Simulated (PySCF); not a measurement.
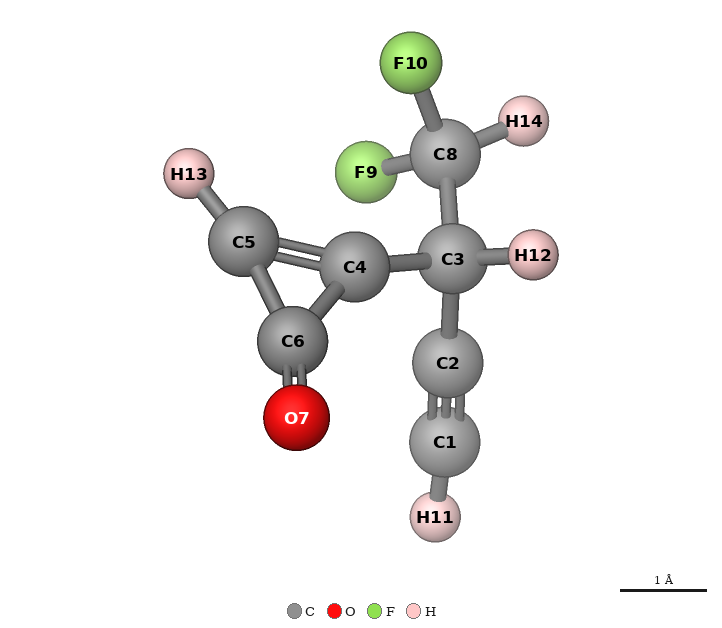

Orthographic view. Depth is shown by fading: the farther an atom, the more it takes the colour of the background. Geometry: a frame of a GFN2-xTB molecular-dynamics simulation, not a minimum.

Write a MOL file (V2000) with the atoms in numerical order, bonds sorted by atom number with the orders drawn, and coordinates in the frame of the picture: x right, y up, z towards the viewer, origin at the mean position.

```
C7H4F2O
                    3D

 14 14  0  0  0  0  0  0  0  0999 V2000
    0.6600   -2.0100   -1.6100 C   0  0  0  0  0  0  0  0  0  0  0  0
    0.7000   -1.0800   -0.8100 C   0  0  0  0  0  0  0  0  0  0  0  0
    0.7500    0.1400    0.0400 C   0  0  2  0  0  0  0  0  0  0  0  0
   -0.3900    0.0400    1.0300 C   0  0  0  0  0  0  0  0  0  0  0  0
   -1.6900    0.3400    1.3100 C   0  0  0  0  0  0  0  0  0  0  0  0
   -1.1200   -0.8300    1.9600 C   0  0  0  0  0  0  0  0  0  0  0  0
   -1.0700   -1.7200    2.7500 O   0  0  0  0  0  0  0  0  0  0  0  0
    0.6700    1.3600   -0.8400 C   0  0  0  0  0  0  0  0  0  0  0  0
   -0.2600    1.1500   -1.7700 F   0  0  0  0  0  0  0  0  0  0  0  0
    0.2700    2.4300   -0.1200 F   0  0  0  0  0  0  0  0  0  0  0  0
    0.5500   -2.8900   -2.2200 H   0  0  0  0  0  0  0  0  0  0  0  0
    1.7000    0.1800    0.6700 H   0  0  0  0  0  0  0  0  0  0  0  0
   -2.3400    1.1400    0.9600 H   0  0  0  0  0  0  0  0  0  0  0  0
    1.5800    1.7500   -1.3400 H   0  0  0  0  0  0  0  0  0  0  0  0
  1  2  3  0
  1 11  1  0
  2  3  1  0
  3  4  1  0
  3  8  1  0
  3 12  1  0
  4  5  2  0
  4  6  1  0
  5  6  1  0
  5 13  1  0
  6  7  2  0
  8  9  1  0
  8 10  1  0
  8 14  1  0
M  END
```

Run time: the PBE0/pcSseg-1 NMR shielding run behind this (14 atoms in its input) needed 70 s on one thread (processor not recorded).
